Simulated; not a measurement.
**SiF3: one run, from forces to fields**

One self-consistent run on SiF3 (a borrowed structure type, volume estimated), nothing relaxed, to see whether it is a metal or has a gap, how the charge is shared and how far the cell is from equilibrium.

Computed, not measured: unnamed code, DFT, r2SCAN, no spin polarisation, plane waves, PAW.

## 1. The cell

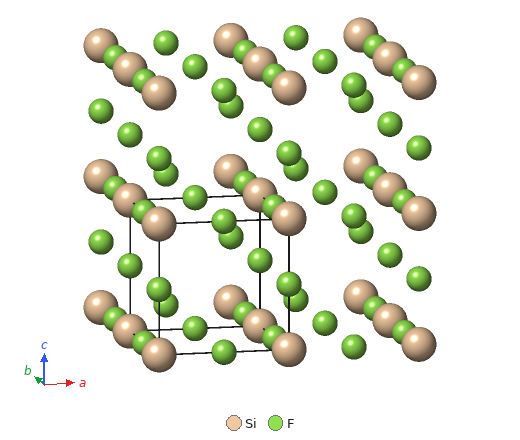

The structure slightly off an axis: silicon light orange, fluorine green. 2×2×2 cells are drawn.

The structure is cubic, space group Pm-3m (No. 221). Conventional cell: a = 3.872 Å, b = 3.872 Å, c = 3.872 Å, α = 90.00°, β = 90.00°, γ = 90.00°. Around Si (site symmetry m-3m) lie 6 F at 1.94 Å. F (site symmetry 4/mmm) is surrounded by 2 Si at 1.94 Å.

Its coordinates follow in the input file.

Its first density is an earlier solution for the same cell, read from a checkpoint.

## 2. The calculation

The input, input.yaml:

```yaml
crystal:
  lattice:
    - [3.872234, 0.0, 0.0]
    - [0.0, 3.872234, 0.0]
    - [0.0, 0.0, 3.872234]
  atoms:
    - { symbol: Si, position: [0.0, 0.0, 0.0] }
    - { symbol: F, position: [0.5, 0.0, 0.0] }
    - { symbol: F, position: [0.0, 0.5, 0.0] }
    - { symbol: F, position: [0.0, 0.0, 0.5] }
  symmetry: { tolerance: 0.0003 }
kpoints:
  mp_grid: { grid: [9, 9, 9], shift: [0, 0, 0] }
  band_path:
    path:
      - [0.0, 0.0, 0.0]
      - [0.0, 0.5, 0.0]
      - [0.5, 0.5, 0.0]
      - [0.0, 0.0, 0.0]
      - [0.5, 0.5, 0.5]
      - [0.0, 0.5, 0.0]
      - [0.5, 0.5, 0.5]
      - [0.5, 0.5, 0.0]
    npoints: 8
magnetization:
  spin_polarized: false
scf:
  occupations: { method: fermi_dirac }
  lower_state_search: "off"
  max_iter: 200
hamiltonian:
  pseudopotentials: { kind: paw }
  xc: r2scan
basis:
  ecutwfc: 500
  fft_grid_basis: typed
output:
  forces: true
  stress: true
  eigenvalues: true
  bader: true
  populations: true
  elf: true
  write_potential: true
  volumetric_format: npy
  dos:
    e_range: [-12, 8]
    de: 0.05
    projected: { site_lists: { F: [F], Si: [Si] } }
checkpoint:
  read: saved_state
```

Log:

```text
Warning: RAYON_NUM_THREADS=1 ignored (pool sized by the plan → 1); use --threads N
Engine: dft, aarch64-unknown-linux-gnu
Pseudopotentials: kind: paw
Pseudopotential: Si, paw, valence charge 4, recommended cutoff 500 eV (meta_gga), Si.paw
Pseudopotential: F, paw, valence charge 7, recommended cutoff 500 eV (meta_gga), F.paw
Functional definition: r2SCAN
  parameter k0 = 0.174
  parameter k1 = 0.065
  parameter a1 = 4.9479
  exchange = r2scan_x(k0 = k0, k1 = k1, a1 = a1)
  correlation = r2scan_c
Crystal: 4 atoms, lattice volume = 58.061 Å³
Basis set: ecut = 500 eV, 1419 PW (Γ), exchange–correlation on 120×120×120 points (64 copies of the dense FFT grid, shifted against one another)
Bands: 17, of which v1, the nominal top of the filled ones, is band 13 counted from 1 (12 counted from 0)
Symmetry: 48 space group operations
Space group: Pm-3m (ITA 221), of the structure as read, at distance tolerance 1.2e-3 Å
k-points: 35 of 729
Non-local potential: Si, projectors of the file, l = 0: 2, l = 1: 2, l = 2: 2
Non-local potential: F, projectors of the file, l = 0: 2, l = 1: 2, l = 2: 1
PAW form: soft (Blöchl's): semilocal exchange-correlation on the pseudo side does not see the compensation charge
PAW frozen core: Si, regenerated for the run's functional (the file was generated under x = pbe(κ = 0.804, μ = 0.2195149727645171), c = pbe(β = 0.06672455060314922))
PAW frozen core: F, regenerated for the run's functional (the file was generated under x = pbe(κ = 0.804, μ = 0.2195149727645171), c = pbe(β = 0.06672455060314922))
PAW one-centre angular grid: Si, 302 points (default); XC on 160 Gauss nodes
PAW one-centre angular grid: F, 302 points (default); XC on 160 Gauss nodes
Initial density: read from a saved state, or passed on in memory by an earlier SCF of this step, an earlier step, the calling program or the single point that the run made first
Initial wavefunctions: pseudopotential atomic-orbital guess
Functional: x = r2scan, c = r2scan; τ floored in thin density (d = 2e-4 eV/Å³)
iter 1 solved again at ethr=7.80e-7 eV; its pass at ethr=3.10e-3 eV (dr2=1.95e-4 eV) is discarded
SCF iter   1: F=-3069.035977 eV  HF=-3069.026826 eV  |F-HF|=9.15e-3  |Δ(HF+E_count)|=         —  Δρ=1.85e-3  dr2=2.25e-4  dr2_τ=5.38e-4  ethr=7.80e-7  ⟨swp⟩=2.9  Hψ=5205  notcnv=0
preconditioner: auto → none  [metal: Δε(μ)=0.053 eV  Ē_g=13.696 eV  σ=0.100 eV  W_gap=0.13  n_scr=18 (ndim 8)  ℏωp=21.2 eV  f_vac=0.247  D(μ)=0.73/eV (n_scr^D=0)]
SCF iter   2: F=-3069.036199 eV  HF=-3069.036328 eV  |F-HF|=1.30e-4  |Δ(HF+E_count)|=   9.50e-3  Δρ=8.63e-4  dr2=3.60e-5  dr2_τ=9.94e-5  ethr=7.80e-7  ⟨swp⟩=2.0  Hψ=1317  notcnv=0
SCF iter   3: F=-3069.036214 eV  HF=-3069.036215 eV  |F-HF|=1.26e-6  |Δ(HF+E_count)|=   1.13e-4  Δρ=2.21e-4  dr2=4.48e-6  dr2_τ=5.89e-6  ethr=1.44e-7  ⟨swp⟩=2.0  Hψ=1127  notcnv=0
SCF iter   4: F=-3069.036216 eV  HF=-3069.036216 eV  |F-HF|=3.06e-7  |Δ(HF+E_count)|=   1.06e-6  Δρ=3.35e-5  dr2=3.01e-7  dr2_τ=1.01e-7  ethr=1.79e-8  ⟨swp⟩=2.0  Hψ=1038  notcnv=0
SCF iter   5: F=-3069.036216 eV  HF=-3069.036216 eV  |F-HF|=3.72e-9  |Δ(HF+E_count)|=   4.71e-7  Δρ=6.82e-6  dr2=5.15e-9  dr2_τ=3.62e-9  ethr=4.00e-10  ⟨swp⟩=9.5  Hψ=4166  notcnv=0
SCF 1 converged in 5 iterations: F = -3069.036216 eV  dr2 = 5.15e-9
NSCF: frozen V_eff on 57 k-points
SCF converged after 5 iterations
Free energy (F): -3069.036216 eV
Harris-Foulkes:  -3069.036216 eV  (|F-HF|=3.72e-9)
Internal energy: -3069.013833 eV  (E = F + TS)
E sigma→0 (E₀):  -3069.025025 eV
Entropy (-TS):   -0.022383 eV (-5.596 meV/atom)
Fermi energy:    4.407436 eV
--- Per-component energies (eV) ---
  E_band       = -206.302551
  E_kinetic    = 661.997373
  E_local      = -2166.483434  (includes V_loc(G=0)·N_el)
  E_nonlocal   = 240.177096
  E_hartree    = 817.645491
  E_xc         = -287.334716
  E_vxc        = -397.319724  (∫ρ·V_xc dr)
  E_paw        = -1126.538560  (= ΣΔE_a)
  E_vpaw       = -208.465239  (= ΣTr[D̂ρ^β])
  E_aug_tail   = 0.003357  (compensation charges beyond the density's cutoff)
  E_vtau       = 28.497763  (kinetic-family band-sum trace: ∫τ·v_τ [+ j·A + Jᵃ·Aᵃ] dr)
  E_ewald      = -1208.309834
  E_core_change = -0.170608  (= ΣΔE_core)
  E_smearing   = -0.022383  (= −TS)
  E_closure    = 0.000000  (closes the sum)
  Σ components = -3069.036216   (vs F -3069.036216, Δ=0.00e0)
--- Forces (eV/Å), atoms counted from 1 ---
  atom   1  Si    -0.00000000     0.00000000     0.00000000
  atom   2  F      0.00000000    -0.00000000    -0.00000000
  atom   3  F      0.00000000    -0.00000000    -0.00000000
  atom   4  F      0.00000000     0.00000000     0.00000000
  max |Σ_I F_I| component: 2.81e-29 eV/Å
--- Stress (GPa, compression-positive) ---
       -5.990634      -0.000000       0.000000
       -0.000000      -5.990634      -0.000000
        0.000000      -0.000000      -5.990634
  P = ⅓ Tr σ = -5.9906 GPa (-59.906 kbar)
--- Band table (eV; the first three rows and the last of 35) ---
  k-point 0: bands = ["-23.9574", "-22.8536", "-22.8536", "-6.2988", "-6.2988", "-6.2988", "-2.4464", "-2.4464", "-2.4464", "-2.4134", "-2.4134", "-2.4134", "0.6609", "8.7704", "13.2638", "13.2638", "13.2638"]
  k-point 1: bands = ["-23.9290", "-22.8815", "-22.8529", "-6.3409", "-6.2736", "-6.2736", "-2.6262", "-2.4789", "-2.4789", "-2.4292", "-2.4248", "-2.4248", "1.0258", "8.9023", "12.7754", "13.1723", "13.1723"]
  k-point 2: bands = ["-23.8487", "-22.9603", "-22.8510", "-6.4449", "-6.2073", "-6.2073", "-2.9770", "-2.5918", "-2.5918", "-2.4690", "-2.4249", "-2.4249", "1.8940", "9.2164", "11.8242", "12.9840", "12.9840"]
  k-point 34: bands = ["-23.1977", "-23.1625", "-23.1625", "-9.5143", "-4.1649", "-4.1649", "-3.9651", "-3.9418", "-3.9418", "-1.8032", "-1.8032", "-1.7815", "7.3037", "8.1205", "8.1205", "9.0423", "11.3309"]
--- Löwdin populations: 4 sites ---
  site symbol       q [e]
     0     Si      2.5125
     1      F      7.4411
     2      F      7.4411
     3      F      7.4411
  spilling = 0.006562 (of n_electrons = 25.000000)
--- Bader charges: 4 sites ---
  site symbol  charge [e]  shift [e]
     0     Si      2.6631     0.0171
     1      F     -0.8877     0.0057
     2      F     -0.8877     0.0057
     3      F     -0.8877     0.0057
  estimated error of the sums over rays = 1.1e-4 e
```

It took 28 s on 1 thread of an Arm CPU, shared host; peak memory 0.43 GiB.

## 3. Forces on the atoms, stress on the cell

All forces vanish by the symmetry of the sites.

Principal stresses (compression positive): -5.99, -5.99, -5.99 GPa; their mean, the pressure, is -5.99 GPa.

## 4. Band structure

From bands.tsv, levels at the corners of the path, in eV from the Fermi level:

```
point  band 11  band 12  band 13  band 14  band 15  band 16
    Γ    -6.82    -6.82    -3.75     4.36     8.86     8.86
    X    -6.83    -6.83    -0.60     4.33     7.59     8.30
    M    -7.22    -6.17     1.76     4.19     4.19     6.91
    Γ    -6.82    -6.82    -3.75     4.36     8.86     8.86
    R    -6.17    -6.17     3.56     3.56     3.56     4.04
    X    -6.83    -6.83    -0.60     4.33     7.59     8.30
    R    -6.17    -6.17     3.56     3.56     3.56     4.04
    M    -7.22    -6.17     1.76     4.19     4.19     6.91
```

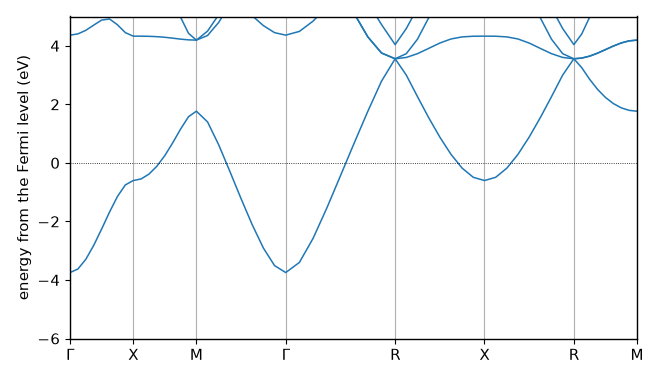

Bands along the path (those far from the Fermi level are not drawn).

## 5. Total and projected density of states

States per cell by energy window, from dos.tsv and pdos.tsv (tetrahedra; eV from the Fermi level):

```
from    to  total   F p  Si s  Si p
-3.5  -3.0   0.03  0.00  0.02  0.00
-3.0  -2.5   0.05  0.01  0.03  0.00
-2.5  -2.0   0.08  0.01  0.05  0.00
-2.0  -1.5   0.12  0.02  0.07  0.01
-1.5  -1.0   0.16  0.03  0.10  0.01
-1.0  -0.5   0.25  0.05  0.14  0.02
-0.5   0.0   0.31  0.07  0.17  0.03
 0.0   0.5   0.29  0.07  0.15  0.04
 0.5   1.0   0.26  0.06  0.13  0.04
 1.0   1.5   0.22  0.05  0.11  0.04
 1.5   2.0   0.15  0.03  0.07  0.03
 2.0   2.5   0.06  0.01  0.02  0.02
 2.5   3.0   0.02  0.00  0.01  0.01
 3.0   3.5   0.00  0.00  0.00  0.00
```

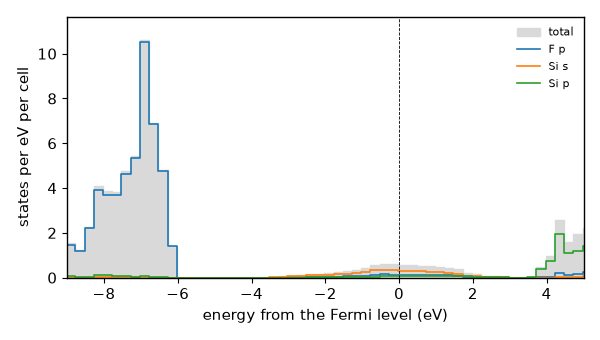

Total and projected density of states, in bins of 0.25 eV.

## 6. Atomic charges

Gathered by element (positive charge: electrons given up): Löwdin charges also hold the electrons that the projection spills.

```
element  atoms  Bader charge (e)  Bader volume (Å³)  Löwdin charge (e)
     Si      1             +2.66                5.8              +1.49
      F      3             -0.89               15.9              -0.44
```

The Löwdin projection spills 0.7 % of the electrons and depends on the orbitals chosen; where it disagrees with Bader's partition, neither is an observable.

## 7. Real-space fields

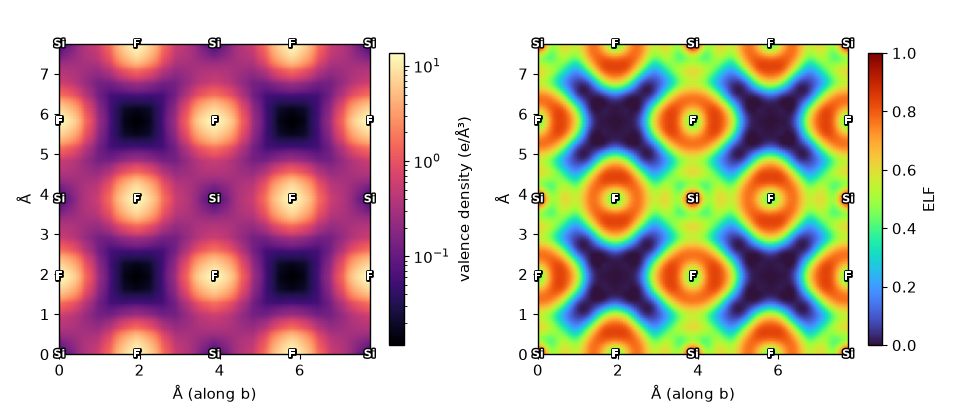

Valence density (left, log scale) and ELF (right) in the plane spanned by b and c at height 0.000 along a (axes of the input's cell); atoms within 0.2 Å are lettered, 2×2 cells. Inside the augmentation spheres the fields are the smooth ones.

At the density minimum on some short contacts:

```
contact  length (Å)  minimum at (fraction)  density (e/Å³)  ELF
 Si1–F2       1.936             none clear               –    –
```

## 8. What came out

| quantity | value |
| --- | --- |
| largest force | 0.000 eV/Å |
| pressure | -6.0 GPa |
| formation energy (elements from separate runs) | -2.35 eV/atom |
| character | metal |
| density of states, mean within 0.25 eV of the Fermi level | 0.6 per eV per cell |
| Bader charges | Si +2.66, F -0.89 e |

**Reading.** It is a metal; within 0.25 eV of the Fermi level the density of states averages 0.6 per eV per cell, mostly Si s (54 %), F p (23 %) and Si p (12 %). The pressure of -6.0 GPa says the cell is too large. Against the elements' reference phases (Si diamond, F2 molecule; separate runs with the same functional) the formation energy is -2.35 eV per atom, so it is bound against them, though other compounds may compete. Si loses most charge (+2.66 e on average) and F gains most (-0.89 e).

Keep in mind: an odd count of electrons without spin polarisation forces a partly filled band.
